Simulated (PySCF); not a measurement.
**C7H13BOSi: density, localisation and related maps**

```xyz
23

B    -2.0806    2.0956    1.3752
C    -2.8287    0.9550    0.6915
C    -2.2451   -0.2213    0.3853
C    -2.7887   -1.4001   -0.2713
C    -1.7308   -2.2223   -0.4058
Si   -0.5337   -1.0674    0.4958
O     0.6800   -0.6064   -0.4546
C     1.8503    0.1321   -0.1791
C     3.0463   -0.8127   -0.2295
C     1.9645    1.2502   -1.2087
H    -0.9423    1.9629    1.6291
H    -2.6251    3.0963    1.6491
H    -3.8793    1.0603    0.4244
H    -3.8134   -1.5485   -0.5782
H    -1.7265   -3.1954   -0.8680
H    -0.0963   -1.4406    1.8409
H     1.7759    0.5678    0.8256
H     3.9652   -0.2698   -0.0269
H     2.9267   -1.5999    0.5106
H     3.1110   -1.2700   -1.2133
H     1.0932    1.8973   -1.1473
H     2.8590    1.8394   -1.0272
H     2.0138    0.8245   -2.2078
```

Geometry: GFN2-xTB.

Computed with PBE0/pcSseg-1, SCF density, gas phase, non-relativistic (PySCF 2.14.0).

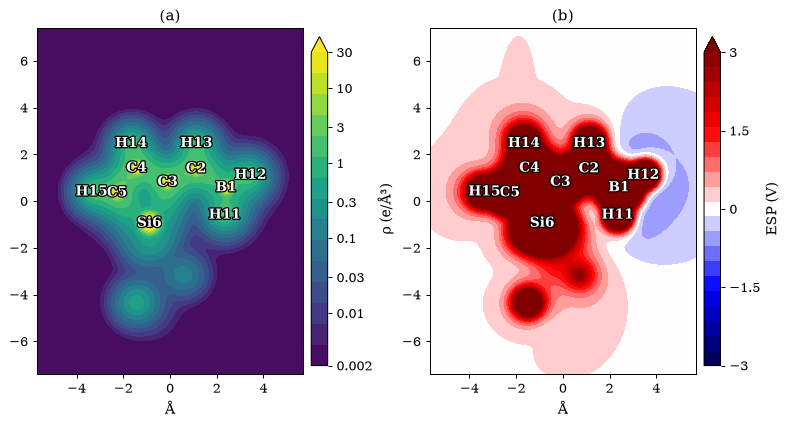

Figure 1. (a) total electron density; (b) electrostatic potential on the plane of atoms C3, C4 and H14.

What does the map show?

- The plane passes through B, C, Si and H nuclei.
- C–C (1.35 Å): ρ is about 2.3 e/Å³ halfway.
- C–B (1.53 Å): ρ at the midpoint is about 1.5 e/Å³.
- C–Si (1.89 Å): ρ is about 0.91 e/Å³ halfway.
- C–H (1.08 Å): the density is about 2 e/Å³ at the midpoint.
- C–C (1.45 Å): ρ is about 1.9 e/Å³ halfway.
- In this plane, outside the dense part of the molecule, the potential is most negative (−0.7 V) near H12.

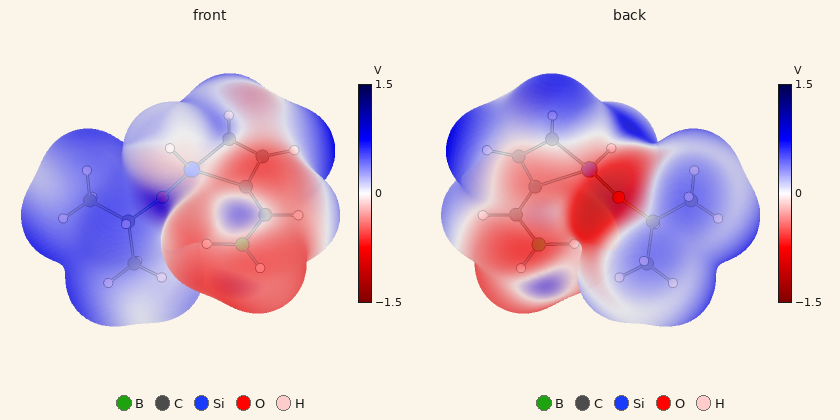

Figure 2. The molecular electrostatic potential painted on the density surface at 0.001 e/bohr³, seen from the front and from behind; red is negative and blue positive.

Describe the electrostatic potential map.

The most negative region (about −1.0 V) lies over O7, the most positive (about +0.8 V) over Si6 and H14.

Timing: the PBE0/pcSseg-1 NMR shielding run behind this (23 atoms in its input) took 63 s (wall time) on one thread of AMD EPYC 7B13, with a peak memory of 1.1 GiB. The host was shared with other jobs, which can slow a run.
